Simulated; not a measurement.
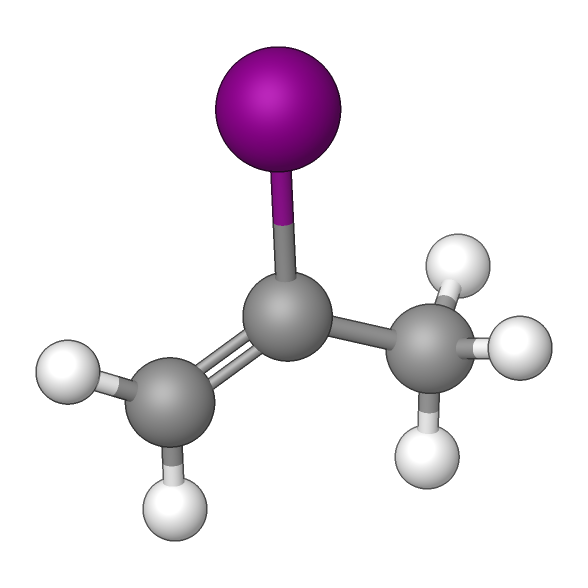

A ball-and-stick model of a molecule. Colours: carbon grey, iodine pink, hydrogen white.

Computed geometry: PBE-D4/def2-SVP optimisation. No frequency run is at hand to confirm it as a minimum.

Description:

It has 9 atoms: 3 carbon, 5 hydrogen and 1 iodine (C₃H₅I). SMILES: `C=C(C)I`. It has no ring. Among its groups: alkene, C–I bond. The point group is Cs. Coordination: 2 C trigonal planar; 1 C tetrahedral.

Run time: the calculation behind this (9 atoms in its input) needed 8.5 s of wall time on 4 threads of Arm Neoverse V1. The host was shared, so the time is rough. The program was a development build.
